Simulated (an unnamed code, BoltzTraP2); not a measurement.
## Strain and the band edges of CsCuCl2 (invented, CuAu-ordered zincblende type)

What does a small strain do to the gap and valleys of CsCuCl2 (invented, CuAu-ordered zincblende type)? The cell was relaxed beforehand at this level; its volume lies 23.8 % under that of the starting entry.

Program: the unnamed code. Level of theory: DFT LDA, scalar-relativistic, plane waves, PAW. Results are calculated unless marked as measured.

## 1. Starting point

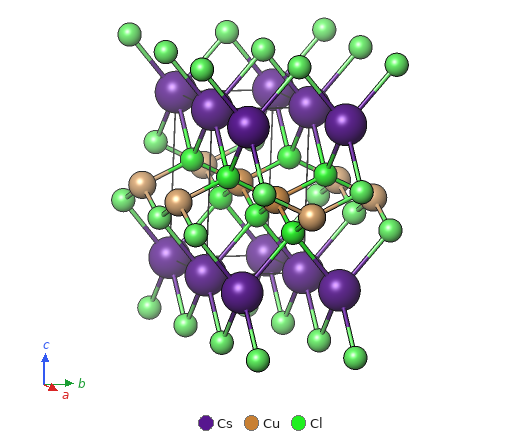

The cell as given, slightly off an axis (caesium purple, copper orange, chlorine green). 2×1×1 cells are drawn. Some periodic images of atoms are drawn too.

## 2. Tighter thresholds

The runs that follow take small differences, which need a base closer to rest than an ordinary relaxation gives.

Input file input.yaml:

```yaml
crystal:
  lattice:
    - [4.1620528134, 0.0, 0.0]
    - [0.0, 4.1620528134, 0.0]
    - [0.0, 0.0, 6.7307720972]
  atoms:
    - { symbol: Cs, position: [0.0, 0.0, 0.0] }
    - { symbol: Cu, position: [0.5, 0.5, 0.5] }
    - { symbol: Cl, position: [0.0, 0.5, 0.3547017088] }
    - { symbol: Cl, position: [0.5, 0.0, 0.6452982912] }
kpoints:
  mp_grid: { grid: [6, 6, 4] }
hamiltonian:
  xc: lda
scf:
  occupations: { method: fixed }
output:
  forces: true
  stress: true
  eigenvalues: true
relax:
  adjacent_minimum: "off"
  f_tol: 0.001
  max_steps: 60
  cell: { stress_tol: 0.01 }
```

The run is started by

```
> dft run input.yaml --threads 2 --pin off --max-ram 5120MiB --backend cpu --events-out ev --progress --plain --runs-dir out
```

Numbers of over 12 decimals in the logs are rounded to 6 here.

Output:

```text
Engine: dft, x86_64-unknown-linux-gnu
Pseudopotentials: kind: paw
Pseudopotential: Cs, paw, valence charge 9, recommended cutoff 420 eV (normal), Cs.paw
Pseudopotential: Cu, paw, valence charge 19, recommended cutoff 420 eV (normal), Cu.paw
Pseudopotential: Cl, paw, valence charge 7, recommended cutoff 420 eV (normal), Cl.paw
Functional definition: SPW92
  exchange = slater_x
[...]
F+E_penalty+E_count = -14152.90544957 eV   max|allowed force component| = 6.435e-4 eV/Å   (the final SCF, on the basis selected at the relaxed cell)
  cell:  # Å, volume = 116.5950 Å³
    - [4.1620528134, 0.0, 0.0]
    - [0.0, 4.1620528134, 0.0]
    - [0.0, 0.0, 6.7307720972]
  atoms:
    - { symbol: Cs, position: [0.0, 0.0, 0.0] }
    - { symbol: Cu, position: [0.5, 0.5, 0.500000] }
    - { symbol: Cl, position: [0.0, 0.5, 0.354702] }
    - { symbol: Cl, position: [0.5, 0.0, 0.645298] }
[key lines of the parts left out:]
SCF converged after 7 iterations
Free energy (F): -14152.905450 eV
Fermi energy:    5.236632 eV
P = ⅓ Tr σ = -0.0023 GPa (-0.023 kbar)
```

Wall time 7.1 s (2 threads of Intel Xeon Platinum 8375C at 2.90GHz (Ice Lake), shared host); peak memory 0.46 GiB.

Little changed from the start: no atom moved by 0.005 Å and no cell edge by 0.1 %.

This step gave:

```
free energy                         : -14152.9054 eV
pressure                            : -0.002301 GPa
energy per atom                     : -3538.2264 eV
volume per atom                     : 29.15 Å³
VBM k                               : 0.1667, 0.1667, 0
CBM k                               : 0, 0, 0
gap on the ground-state mesh        : 1.010 eV
direct gap on the ground-state mesh : 1.154 eV
```

## 3. Effective masses

Central differences along 13 directions give the curvature at each extremum. Two step lengths are used, which the caption names.

input.yaml, the sections that differ from step 2:

```yaml
scf:
  occupations: { method: gaussian, width: 0.01 }
  n_extra_bands: 10
output:
  eigenvalues: true
  eigenstates:
    kpoints:
      - [0.0, 0.0, 0.0]
      - [0.00529929, 0.0, 0.0]
      - [0.0, 0.00529929, 0.0]
      - [0.0, 0.0, 0.008569885]
      - [0.003747164, 0.003747164, 0.0]
      - [0.003747164, -0.003747164, 0.0]
      - [0.003747164, 0.0, 0.006059824]
      - [0.003747164, 0.0, -0.006059824]
      [... 151 more points cut here ...]
checkpoint:
  read: start.run
  write: ck
  compress: false
  write_wavefunctions: false
  write_every: 100000
# crystal, kpoints, hamiltonian: as in step 2
# relax: removed
```

Output:

```text
[...]
Crystal: 4 atoms, lattice volume = 116.595 Å³
Basis set: ecut = 420 eV, 2271 PW (Γ)
Bands: 31, of which v1, the nominal top of the filled ones, is band 21 counted from 1 (20 counted from 0)
Symmetry: 8 space group operations
[...]
k-points: 30 of 144 (time reversal used)
[...]
--- Band table (eV; the first three rows and the last of 30) ---
  k-point 0: bands = [... 17 lower, 4.1688, 4.9727, 4.9727, 5.0924, 6.2465, 7.7333, 8.9646, 10.1103, ... 6 higher]
  k-point 1: bands = [... 17 lower, 4.1537, 4.9947, 4.9947, 5.0248, 6.6324, 7.9882, 8.6739, 9.8622, ... 6 higher]
  k-point 2: bands = [... 17 lower, 4.1406, 4.9787, 5.0170, 5.0170, 7.2109, 7.8711, 8.9481, 9.0226, ... 6 higher]
  k-point 29: bands = [... 17 lower, 3.8720, 3.8720, 4.4738, 4.6940, 7.7991, 8.9982, 8.9982, 11.6801, ... 6 higher]
[key lines of the parts left out:]
SCF converged after 3 iterations
Free energy (F): -14152.905450 eV
Fermi energy:    5.741617 eV
```

Wall time 15 s (2 threads); peak memory 0.61 GiB.

Numbers from this step:

| Property | Result |
| --- | --- |
| gap | 1.004 eV |
| least direct gap at the extrema | 1.154 eV |

Principal masses from central differences at 0.008 and 0.03 1/Å; none where several bands meet, where no mass tensor could be fitted or where the gap at the point is too small for a parabola. Band extrema:

```csv
band,point,k1,k2,k3,valleys in the zone,degeneracy,E - E_VBM (eV),direct gap there (eV),m1 (m_e),m2 (m_e),m3 (m_e),DOS mass of one valley (m_e),conductivity mass (m_e),non-parabolicity (1/eV)
conduction,Γ,0,0,0,1,1,1.004,1.154,0.355,0.355,0.459,0.387,0.384,-
valence,Γ-M 0.29,0.1441,0.1441,0,4,1,0,1.848,1.7,6.53,7.63,4.4,3.44,-
valence,A,-0.5,-0.5,-0.5,1,1,-0.548,3.105,3.54,4.84,4.84,4.36,4.31,-
```

The refined gap is 1.004 eV, 5 meV under the value on the ground-state mesh, which misses an extremum. Spin–orbit coupling is left out, and with these heavy atoms it can move the edges and change the masses.

## 4. Strained cell: uniform, +0.5 %

Uniform scaling of the cell gives the volume potentials and the stiffness against it.

The cell differs from the one that the last finished run ended in (a 4.162 → 4.183 Å, b 4.162 → 4.183 Å, c 6.731 → 6.764 Å).

Input file input.yaml:

```yaml
crystal:
  lattice:
    - [4.1828630775, 0.0, 0.0]
    - [0.0, 4.1828630775, 0.0]
    - [0.0, 0.0, 6.7644259577]
  atoms:
    - { symbol: Cs, position: [0.0, 0.0, 0.0] }
    - { symbol: Cu, position: [0.5, 0.5, 0.5] }
    - { symbol: Cl, position: [0.0, 0.5, 0.3547017088] }
    - { symbol: Cl, position: [0.5, 0.0, 0.6452982912] }
kpoints:
  mp_grid: { grid: [6, 6, 4] }
hamiltonian:
  xc: lda
scf:
  occupations: { method: gaussian, width: 0.01 }
  n_extra_bands: 7
output:
  forces: true
  stress: true
  eigenvalues: true
  eigenstates:
    kpoints:
      - [0.0, 0.0, 0.0]
      - [-0.14407762, -0.14407762, 0.0]
      - [-0.14407762, 0.14407762, 0.0]
  write_potential: true
  volumetric_format: npy
relax:
  adjacent_minimum: "off"
  f_tol: 0.002
  max_steps: 30
```

Output:

```text
[...]
k-point 29: bands = [... 17 lower, 3.7690, 3.7690, 4.3676, 4.5670, 7.6519, 8.8532, 8.8532, 11.4961, ... 3 higher]
--- Relaxed structure (3 steps of the walk, 3 accepted, 0 SCFs on fresh bases) ---
  F+E_penalty+E_count = -14152.90284214 eV   max|allowed force component| = 1.073e-5 eV/Å
  atoms:
    - { symbol: Cs, position: [0, 0.0, 0.0] }
    - { symbol: Cu, position: [0.5, 0.5, 0.5] }
    - { symbol: Cl, position: [0, 0.5, 0.355202] }
    - { symbol: Cl, position: [0.5, 0.0, 0.644798] }
[key lines of the parts left out:]
SCF converged after 6 iterations
Free energy (F): -14152.902842 eV
Fermi energy:    5.592306 eV
P = ⅓ Tr σ = -0.4657 GPa (-4.657 kbar)
```

Elapsed: 12 s, on 2 threads; peak memory 0.48 GiB.

No atom moved by 0.005 Å in the relaxation.

From the run's Fermi level; bands 1 to 21 are filled. Levels at the listed points:

```csv
k1,k2,k3,band 19 (eV),band 20 (eV),band 21 (eV),band 22 (eV),band 23 (eV),band 24 (eV)
0,0,0,-0.7552,-0.7552,-0.6383,0.4927,2.014,3.197
-0.1441,-0.1441,0,-1.151,-0.9799,-0.4883,1.326,2.633,3.651
-0.1441,0.1441,0,-1.151,-0.9799,-0.4883,1.326,2.633,3.651
```

The pressure is -0.47 GPa.

## 5. Strained cell: uniform, -0.5 %

The same strain reversed: the difference of the two runs gives the linear term.

The cell differs from the one that the last finished run ended in (a 4.183 → 4.141 Å, b 4.183 → 4.141 Å, c 6.764 → 6.697 Å).

input.yaml: that of step 4 with these lines changed.

```diff
@@ -2,5 +2,5 @@
   lattice:
-    - [4.1828630775, 0.0, 0.0]
-    - [0.0, 4.1828630775, 0.0]
-    - [0.0, 0.0, 6.7644259577]
+    - [4.1412425493, 0.0, 0.0]
+    - [0.0, 4.1412425493, 0.0]
+    - [0.0, 0.0, 6.6971182367]
   atoms:
```

Output:

```text
[...]
Crystal: 4 atoms, lattice volume = 114.855 Å³
Basis set: ecut = 420 eV, 2231 PW (Γ)
Bands: 28, of which v1, the nominal top of the filled ones, is band 21 counted from 1 (20 counted from 0)
Symmetry: 8 space group operations
[...]
k-points: 30 of 144 (time reversal used)
[...]
k-point 29: bands = [... 17 lower, 3.9765, 3.9765, 4.5820, 4.8239, 7.9492, 9.1462, 9.1462, 11.8662, ... 3 higher]
--- Relaxed structure (3 steps of the walk, 3 accepted, 0 SCFs on fresh bases) ---
  F+E_penalty+E_count = -14152.90278347 eV   max|allowed force component| = 6.472e-5 eV/Å
  atoms:
    - { symbol: Cs, position: [0, 0.0, 0] }
    - { symbol: Cu, position: [0.5, 0.5, 0.500000] }
    - { symbol: Cl, position: [0, 0.5, 0.354237] }
    - { symbol: Cl, position: [0.5, 0.0, 0.645763] }
[key lines of the parts left out:]
SCF converged after 5 iterations
Free energy (F): -14152.902783 eV
Fermi energy:    5.894198 eV
P = ⅓ Tr σ = 0.5000 GPa (5.000 kbar)
```

Wall time 11 s (2 threads); peak memory 0.47 GiB; 22 s of CPU time.

No atom moved by 0.005 Å in the relaxation.

From the run's Fermi level; bands 1 to 21 are filled. Levels at the listed points:

```csv
k1,k2,k3,band 19 (eV),band 20 (eV),band 21 (eV),band 22 (eV),band 23 (eV),band 24 (eV)
0,0,0,-0.7832,-0.7832,-0.6604,0.5169,1.968,3.248
-0.1441,-0.1441,0,-1.197,-1.015,-0.511,1.371,2.621,3.722
-0.1441,0.1441,0,-1.197,-1.015,-0.511,1.371,2.621,3.722
```

The pressure is 0.50 GPa.

## 6. Strained cell: along x, +0.5 %

A stretch along x gives the potentials and stresses for that axis.

The cell differs from the one that the last finished run ended in (a 4.141 → 4.183 Å, b 4.141 → 4.162 Å, c 6.697 → 6.731 Å).

input.yaml: that of step 5 with these lines changed.

```diff
@@ -2,5 +2,5 @@
   lattice:
-    - [4.1412425493, 0.0, 0.0]
-    - [0.0, 4.1412425493, 0.0]
-    - [0.0, 0.0, 6.6971182367]
+    - [4.1828630775, 0.0, 0.0]
+    - [0.0, 4.1620528134, 0.0]
+    - [0.0, 0.0, 6.7307720972]
   atoms:
```

Output:

```text
[...]
Crystal: 4 atoms, lattice volume = 117.178 Å³
Basis set: ecut = 420 eV, 2287 PW (Γ)
Bands: 28, of which v1, the nominal top of the filled ones, is band 21 counted from 1 (20 counted from 0)
Symmetry: 4 space group operations
[...]
k-points: 48 of 144 (time reversal used)
[...]
k-point 47: bands = [... 17 lower, 3.8325, 3.8350, 4.4388, 4.6482, 7.7594, 8.9459, 8.9606, 11.6332, ... 3 higher]
--- Relaxed structure (4 steps of the walk, 4 accepted, 0 SCFs on fresh bases) ---
  F+E_penalty+E_count = -14152.90505297 eV   max|allowed force component| = 8.318e-5 eV/Å
  atoms:
    - { symbol: Cs, position: [0, 0, -0.000348074] }
    - { symbol: Cu, position: [0.5, 0.500000, 0.499662] }
    - { symbol: Cl, position: [0, 0.500000, 0.355493] }
    - { symbol: Cl, position: [0.5, 0, 0.645193] }
[key lines of the parts left out:]
SCF converged after 6 iterations
Free energy (F): -14152.905053 eV
Fermi energy:    5.691290 eV
P = ⅓ Tr σ = -0.1492 GPa (-1.492 kbar)
```

Wall time 21 s (2 threads); peak memory 0.51 GiB.

The steps of the relaxation:

```csv
step,energy less that of the first step (eV),largest force component (eV/Å)
1,0.0000,0.0281
2,-0.0001,0.0113
3,-0.0001,0.0051
4,-0.0001,0.0001
```

The run keeps the 4 symmetry operations that it works with, so distortions that break them were not tested.

The relaxed structure:

```cif
data_structure
_symmetry_space_group_name_H-M 'P 1'
_symmetry_Int_Tables_number 1
_cell_length_a 4.1829
_cell_length_b 4.1621
_cell_length_c 6.7308
_cell_angle_alpha 90.000
_cell_angle_beta 90.000
_cell_angle_gamma 90.000
_cell_volume 117.18
loop_
_atom_site_label
_atom_site_type_symbol
_atom_site_fract_x
_atom_site_fract_y
_atom_site_fract_z
_atom_site_occupancy
Cs1 Cs 0.00000 0.00000 0.99965 1
Cu2 Cu 0.50000 0.50000 0.49966 1
Cl3 Cl 0.00000 0.50000 0.35549 1
Cl4 Cl 0.50000 0.00000 0.64519 1
```

From the run's Fermi level; bands 1 to 21 are filled. Levels at the listed points:

```csv
k1,k2,k3,band 19 (eV),band 20 (eV),band 21 (eV),band 22 (eV),band 23 (eV),band 24 (eV)
0,0,0,-0.7773,-0.7645,-0.6506,0.5009,2.001,3.222
-0.1441,-0.1441,0,-1.173,-0.9985,-0.4967,1.339,2.628,3.68
-0.1441,0.1441,0,-1.173,-0.9985,-0.4967,1.339,2.628,3.68
```

From the first step to the last the energy fell by 0.000 eV, and the largest move was 0.005 Å (Cl3).

## 7. Strained cell: along x, -0.5 %

The opposite sign, so that central differences cancel the even orders.

The cell differs from the one that the last finished run ended in (a 4.183 → 4.141 Å).

input.yaml: that of step 6 with these lines changed.

```diff
@@ -2,3 +2,3 @@
   lattice:
-    - [4.1828630775, 0.0, 0.0]
+    - [4.1412425493, 0.0, 0.0]
     - [0.0, 4.1620528134, 0.0]
```

Output:

```text
[...]
Crystal: 4 atoms, lattice volume = 116.012 Å³
Basis set: ecut = 420 eV, 2271 PW (Γ)
Bands: 28, of which v1, the nominal top of the filled ones, is band 21 counted from 1 (20 counted from 0)
Symmetry: 4 space group operations
[...]
k-points: 48 of 144 (time reversal used)
[...]
k-point 47: bands = [... 17 lower, 3.9097, 3.9116, 4.5095, 4.7403, 7.8389, 9.0367, 9.0506, 11.7277, ... 3 higher]
--- Relaxed structure (4 steps of the walk, 4 accepted, 0 SCFs on fresh bases) ---
  F+E_penalty+E_count = -14152.90509004 eV   max|allowed force component| = 1.021e-4 eV/Å
  atoms:
    - { symbol: Cs, position: [0.0, 0.0, 0.000332163] }
    - { symbol: Cu, position: [0.5, 0.5, 0.500402] }
    - { symbol: Cl, position: [0.0, 0.5, 0.353916] }
    - { symbol: Cl, position: [0.5, 0.0, 0.645350] }
[key lines of the parts left out:]
SCF converged after 6 iterations
Free energy (F): -14152.905090 eV
Fermi energy:    5.792386 eV
P = ⅓ Tr σ = 0.1492 GPa (1.492 kbar)
```

Run time: 20 s. Hardware: 2 threads; peak memory 0.5 GiB.

Step by step:

```csv
step,energy less that of the first step (eV),largest force component (eV/Å)
1,0.0000,0.0286
2,-0.0001,0.0117
3,-0.0001,0.0060
4,-0.0001,0.0001
```

The run keeps the 4 symmetry operations that it works with, so distortions that break them were not tested.

Final coordinates:

```xyz
4
Lattice="4.1412 0.0000 0.0000 0.0000 4.1621 0.0000 0.0000 0.0000 6.7308" Properties=species:S:1:pos:R:3 pbc="T T T"
Cs    0.0000    0.0000    0.0022
Cu    2.0706    2.0810    3.3681
Cl    0.0000    2.0810    2.3821
Cl    2.0706    0.0000    4.3437
```

From the run's Fermi level; bands 1 to 21 are filled. Levels at the listed points:

```csv
k1,k2,k3,band 19 (eV),band 20 (eV),band 21 (eV),band 22 (eV),band 23 (eV),band 24 (eV)
0,0,0,-0.7734,-0.7601,-0.6479,0.5086,1.983,3.224
-0.1441,-0.1441,0,-1.174,-0.9955,-0.5025,1.357,2.626,3.694
-0.1441,0.1441,0,-1.174,-0.9955,-0.5025,1.357,2.626,3.694
```

From the first step to the last the energy fell by 0.000 eV, and the largest move was 0.005 Å (Cl3).

(Continued in part 2 of 2.)

[Launcher and loader lines and one remark on files are left out of these logs.]

[Logs are printed without paths, hosts, clocks, repeated set-up lines and the standing remarks that a program may print on its own settings, such as how far it seeks lower states.]

[Hosts, paths, dates, database ids (printed as entryN), source tags and the programs' standing remarks are cut or masked in the printed files.]
